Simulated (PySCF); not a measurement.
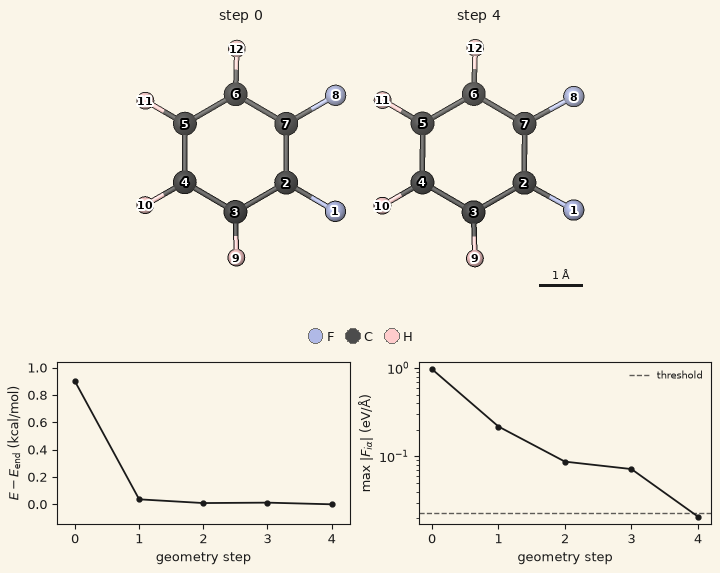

First and last geometry of a relaxation of C$_{6}$H$_{4}$F$_{2}$, with the history of the run. A ball-and-stick model, seen face on.

The start comes from GFN2-xTB.

Theory: PBE0-D3(BJ)/def2-SVP geometry optimisation, gas phase in PySCF. 

Did the run converge, and what did it change?

Answer. It converged. The largest moves after the best rigid fit, 0.031 Å, are those of F1 and F8. By element the largest moves are F 0.031 Å, H 0.023 Å, C 0.010 Å. Some distances before and after: C7–F8 1.344 → 1.327 Å, C3–H9 1.078 → 1.092 Å, C3–C4 1.384 → 1.395 Å, C2–C7 1.389 → 1.396 Å. After 4 geometry steps the energy has fallen by 0.90 kcal/mol. Largest force component: 0.97 eV/Å at the start, 0.021 eV/Å at the end. The run took roughly 28 core-seconds on a shared host.
